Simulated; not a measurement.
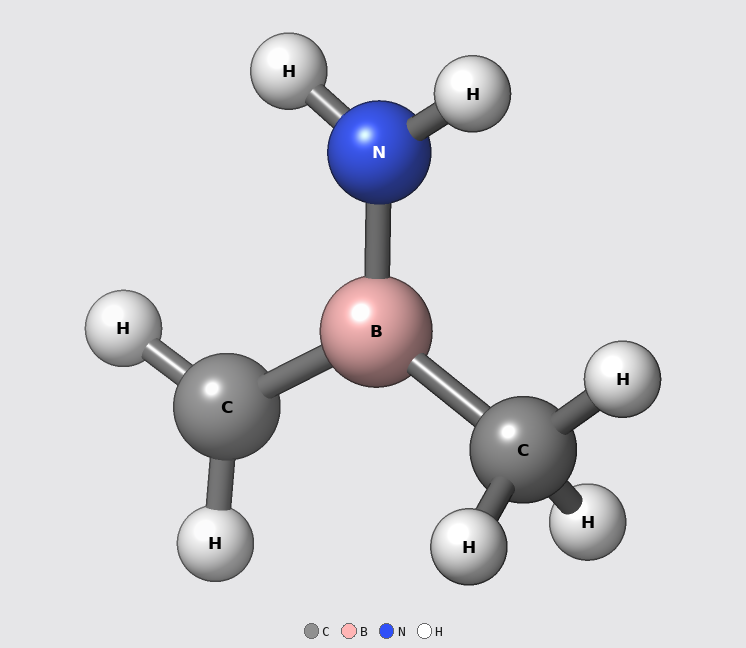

The structure as it stands in the input.

Input file:

```yaml
crystal:
  periodic: [false, false, false]
  atoms:
    - {symbol: C, position_ang: [-0.453801, 1.493111, -0.336522]}
    - {symbol: B, position_ang: [0.050252, 0.049457, -0.154214]}
    - {symbol: C, position_ang: [-0.204881, -0.752454, 1.180904]}
    - {symbol: N, position_ang: [0.753890, -0.551404, -1.211637]}
    - {symbol: H, position_ang: [-0.292145, 2.072453, -1.243136]}
    - {symbol: H, position_ang: [-1.005235, 2.025257, 0.433130]}
    - {symbol: H, position_ang: [-1.276322, -0.813099, 1.399078]}
    - {symbol: H, position_ang: [0.245044, -0.233555, 2.034162]}
    - {symbol: H, position_ang: [0.189450, -1.772153, 1.168578]}
    - {symbol: H, position_ang: [1.113245, -1.489314, -1.167866]}
    - {symbol: H, position_ang: [0.945801, -0.085299, -2.081876]}
basis:
  gaussian: {orbitals: "6-31G*"}
magnetization: {spin_polarized: true, initial_magnetization: 1}
hamiltonian: {xc: {name: r2SCAN}}
md: {timestep: 0.5 fs, n_steps: 20, ensemble: nvt_nose_hoover, temperature: 700, initial_velocities: maxwell_boltzmann, seed: 141}
```

It was started with:

```sh
dft run in.yaml --threads 4 --pin off --events-out ev --progress --plain --max-ram 10444MiB
```

Output (its end):

```
mean field -4351.25651000 eV, -159.9057273548 hartree, gradient 1.6e-5 eV, S^2 0.755786; 1 other end points of the search recorded, 0 dependent functions left out
the calculation of the forces begins
reference -4351.25651716 eV, -159.9057276179 hartree; 16, 15 occupied and 58, 59 virtual orbitals, 967 factors
md step    20: t =    10.00 fs  T =   360.5 K  F+E_penalty+E_count = -4351.25651000 eV  E_kin = 0.419413 eV  conserved = -4350.83834223 eV  (31 SCF iters)
Total energy: -4351.25651716 eV, -159.9057276179 hartree
Atom 0 at    -0.449283     1.446269    -0.316478 Å, force    -0.171462     0.015752     1.019487 eV/Å
Atom 1 at     0.086431     0.033980    -0.130269 Å, force     0.241982     1.710782    -0.281091 eV/Å
Atom 2 at    -0.187045    -0.717083     1.133032 Å, force    -1.306518    -1.606024     2.158488 eV/Å
Atom 3 at     0.760825    -0.521207    -1.188374 Å, force     0.399302    -1.417758    -0.290005 eV/Å
Atom 4 at    -0.497048     1.863574    -1.275202 Å, force     0.007785     0.890229    -1.625455 eV/Å
Atom 5 at    -0.930460     2.055887     0.434597 Å, force    -0.103392     0.111941     0.355490 eV/Å
Atom 6 at    -1.310487    -0.654681     1.148580 Å, force     0.567621    -0.318525     0.482044 eV/Å
Atom 7 at     0.153692    -0.249527     2.076945 Å, force    -0.118598     0.041914    -0.361166 eV/Å
Atom 8 at     0.087185    -1.794580     1.190105 Å, force    -0.067637     0.457239    -0.151840 eV/Å
Atom 9 at     0.852523    -1.520011    -1.197244 Å, force     0.463495    -0.433796    -0.161992 eV/Å
Atom 10 at     0.813694    -0.113312    -2.084177 Å, force     0.087421     0.548247    -1.143960 eV/Å
Dipole moment:    -0.011320    -0.145755    -0.264799 e Å
```

The calculation finished and met its thresholds.

The calculation behind this (11 atoms in its input) took 47 s of wall time on 4 threads of Arm Neoverse V1. The host was shared with other jobs. The program was a development build.
